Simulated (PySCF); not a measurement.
# CH₇FOSi₂, SMILES `O[SiH2]C[SiH2]F`: electronic structure

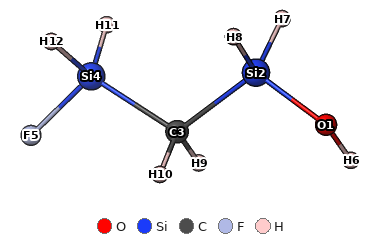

The molecule, with its atoms numbered as below. No frequency check shows the geometry to be a minimum.

Geometry (Å), atoms numbered from 1:

```
O1       2.9067   -0.5097    0.0819
Si2      1.5834    0.4325   -0.0138
C3      -0.0160   -0.5925    0.0148
Si4     -1.6051    0.4234   -0.0054
F5      -2.8502   -0.6086    0.0102
H6       3.0655   -1.2354   -0.5155
H7       1.6112    1.2194   -1.2508
H8       1.7363    1.2489    1.1811
H9      -0.0262   -1.2743   -0.8384
H10     -0.0132   -1.2270    0.9028
H11     -1.7873    1.1703   -1.2417
H12     -1.7886    1.2250    1.1953
```

### 1. Bonding charge

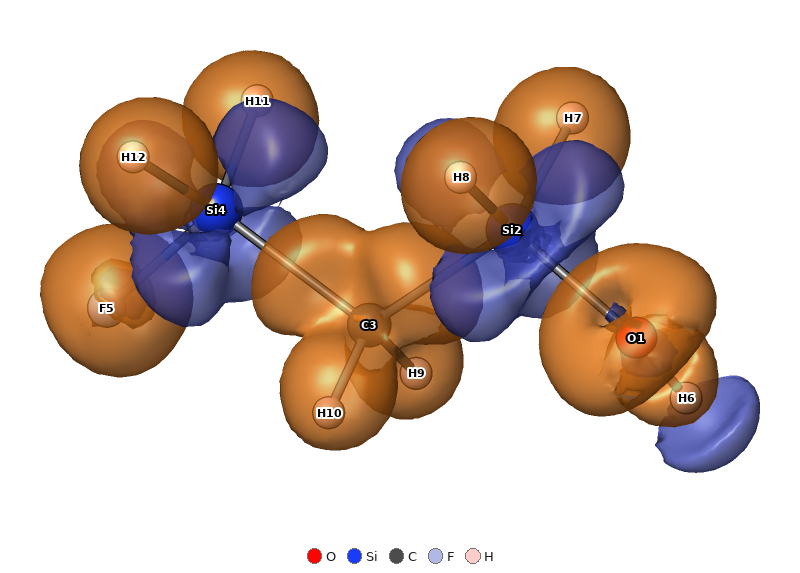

Deformation density (molecule less spherical, spin-averaged free atoms at the same positions), surfaces at ±0.07 e/Å³; orange: gain, blue: loss.

Method: TPSSh/6-31G*; geometry: GFN2-xTB; program: PySCF.

How much density has each bond gained at its critical point, relative to the free atoms?

Answer. The five largest and four smallest: O1–H6: +0.68 e/Å³ at the bond critical point (bond length 0.95 Å, Mayer order 0.8). C3–H10: +0.56 e/Å³ at the bond critical point (bond length 1.09 Å, Mayer order 0.9). C3–H9: +0.55 e/Å³ at the bond critical point (bond length 1.09 Å, Mayer order 0.9). Si4–H12: +0.22 e/Å³ at the bond critical point (bond length 1.46 Å, Mayer order 0.9). Si4–H11: +0.21 e/Å³ at the bond critical point (bond length 1.46 Å, Mayer order 0.9). C3–Si4: +0.15 e/Å³ at the bond critical point (bond length 1.89 Å, Mayer order 0.9). Si2–C3: +0.13 e/Å³ at the bond critical point (bond length 1.90 Å, Mayer order 0.9). O1–Si2: +0.04 e/Å³ at the bond critical point (bond length 1.63 Å, Mayer order 1.1); up to 0.6 Å beside the axis the gain reaches +0.31 e/Å³. Si4–F5: 0.00 e/Å³ at the bond critical point (bond length 1.62 Å, Mayer order 1.0); up to 0.6 Å beside the axis the gain reaches +0.21 e/Å³. In all, 2.7 electrons gather in the regions of gain relative to the promolecule. A small or negative value marks a very polar bond, one between electron-rich atoms, whose free-atom densities already overlap strongly, a long bond to a heavier atom, or a closed-shell contact such as a hydrogen bond.

### 2. Local ionisation energy

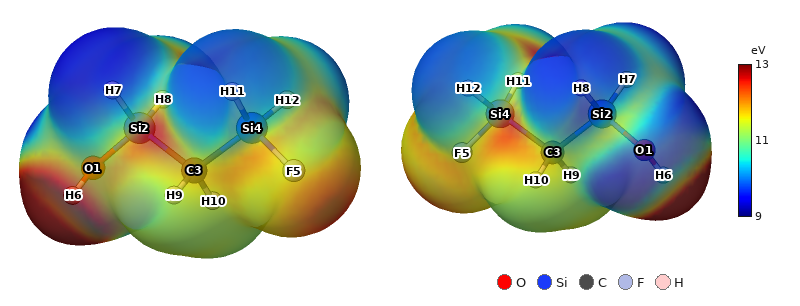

Average local ionisation energy on the surface of electron density 0.001 a.u. (back view left, front view right).

Locate the minima of the map.

Answer. The lowest value is 9.4 eV, 1.8 Å from O1. Further minima include 9.4 eV, 1.5 Å from H7; 9.6 eV, 1.5 Å from H8; 9.8 eV, 1.5 Å from H11. For comparison, the highest occupied orbital lies at −7.5 eV.

### 3. Excited states

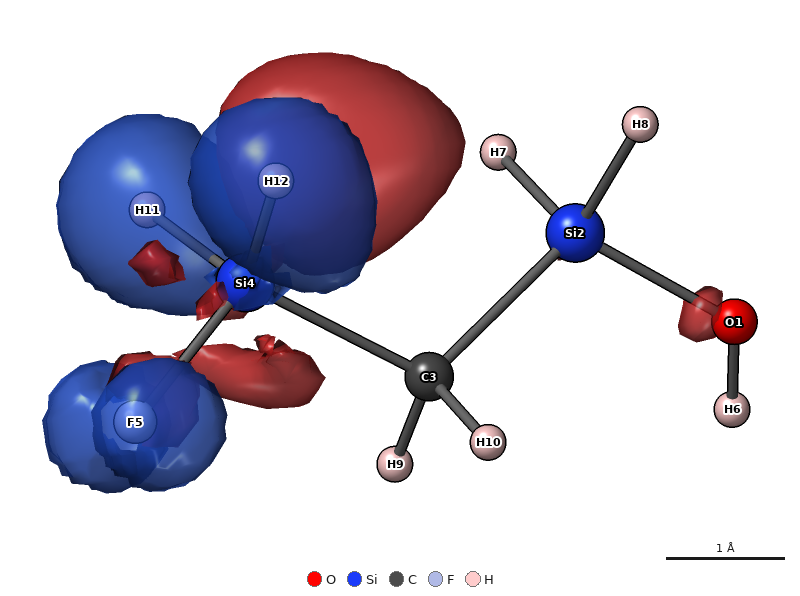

Unrelaxed difference density of S₃ less the ground state (TDA singlet states), ±0.03 e/Å³; red: gain, blue: loss.

Computed with PySCF, ωB97X/cc-pVDZ, geometry: GFN2-xTB. Without diffuse functions Rydberg states are missing, so the states' numbers hold for this basis only.

How does the charge move on excitation?

Answer. 0.73 e is displaced in all, of which about 0.4 e passes between atoms: H11 (0.18 e) and H12 (0.11 e) lose electrons and Si4 (0.18 e) and Si2 (0.12 e) gain them. The state: 8.52 eV (146 nm), f = 0.012; the leading pair carries 98 %; hole on Si4 (30 %), H11 (25 %) and F5 (19 %), electron on Si4 (49 %), Si2 (12 %) and F5 (10 %); their centroids lie 0.7 Å apart.

### 4. Localised orbitals

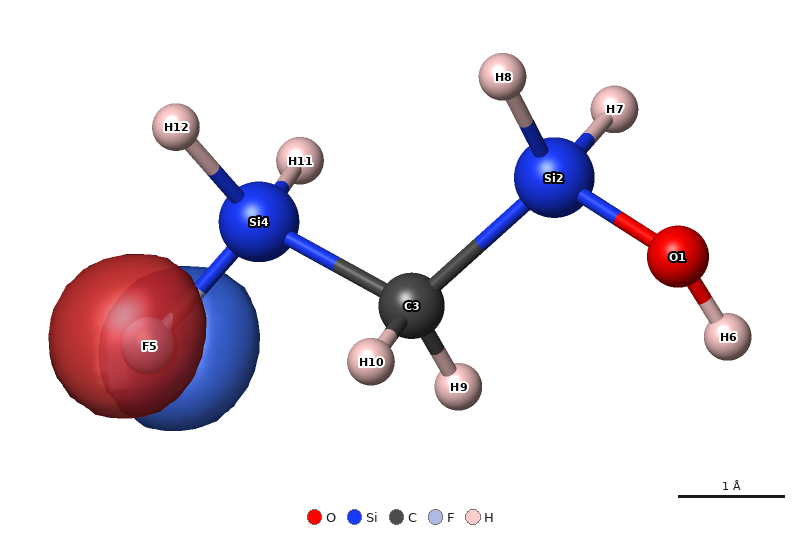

Intrinsic bond orbitals (IBO), occupied; each surface holds about 85 % of the orbital's density. Energies are diagonal elements of the Fock matrix.

PySCF calculation, CAM-B3LYP/6-31+G*, gas phase; geometry: GFN2-xTB.

What does this orbital represent?

Answer. Lone pair on F5 (p-type) (F5 97 %; −13.4 eV).

### 5. Stretching a bond

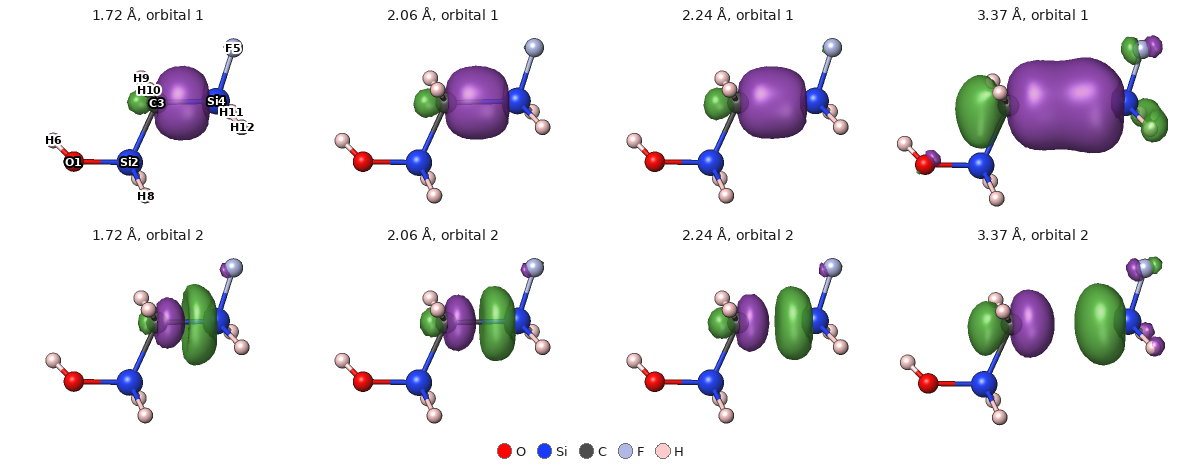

Rigid stretch of the C3–Si4 bond. The two CASSCF(2,2) natural orbitals nearest half filling (orbital 1 the more occupied).

Computed with PySCF, 6-31G* basis, geometry: GFN2-xTB.

How do the occupations change along the stretch?

Answer. 1.72 Å: 1.99 and 0.01; 2.06 Å: 1.98 and 0.02; 2.24 Å: 1.96 and 0.04; 3.37 Å: 1.62 and 0.38. At the longest distance computed (5.24 Å) they are 1.06 and 0.94, and the effective number of unpaired electrons is 2.0.

Where does the UHF solution part from RHF?

Answer. Between 2.52 Å (⟨S²⟩ = 0, the two coincide) and 2.90 Å (⟨S²⟩ = 0.57); at 5.24 Å ⟨S²⟩ is 1.01 and UHF lies 4.3 eV below RHF.

How much energy does the stretch cost?

Answer. By CASSCF, 3.9 eV from the lowest point of the scan (1.87 Å) to 5.24 Å; RHF gives 7.9 eV from its own lowest point. The fragments aren't relaxed and dynamic correlation is missing, so this isn't a bond dissociation energy.

Time and hardware: 4 timed runs behind this (inputs of 12 atoms) needed 16 s to 5.5 min of wall time each, on one thread of Arm Neoverse V2. The hosts were shared with other jobs, which can slow a run.
